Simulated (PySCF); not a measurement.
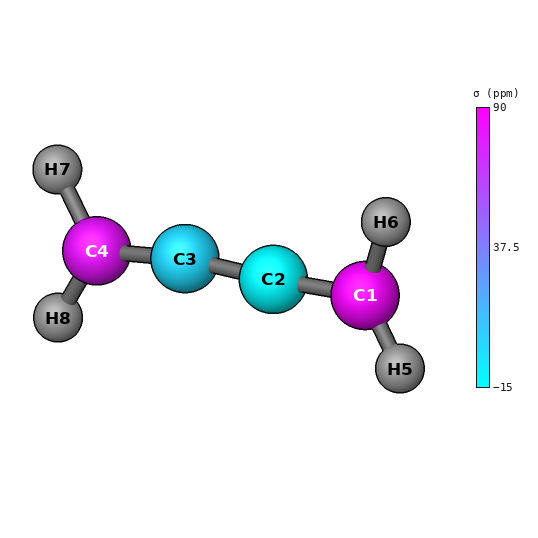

Atoms are coloured by their isotropic NMR shieldings (C only, the others grey). Geometry: a frame of a GFN2-xTB molecular-dynamics simulation, not a minimum. Properties computed with GIAO PBE0/pcSseg-1 NMR shielding, non-relativistic, gas phase (PySCF 2.14.0).

Question: Which C atom is the most shielded (lowest chemical shift)?

Answer: C1 (86.2 ppm).

Question: Which C atom is the least shielded (highest chemical shift)?

Answer: C2 (−12.9 ppm).

Question: How wide is the range of C shifts?

Answer: 99.1 ppm.

List the isotropic NMR shieldings of the C atoms.

```json
{"atom": "C1", "σ (ppm)": "86.2"}
{"atom": "C2", "σ (ppm)": "−12.9"}
{"atom": "C3", "σ (ppm)": "0.0"}
{"atom": "C4", "σ (ppm)": "80.9"}
```

The PBE0/pcSseg-1 NMR shielding run behind this (8 atoms in its input) took 9.3 s of wall time on one thread (processor not recorded).
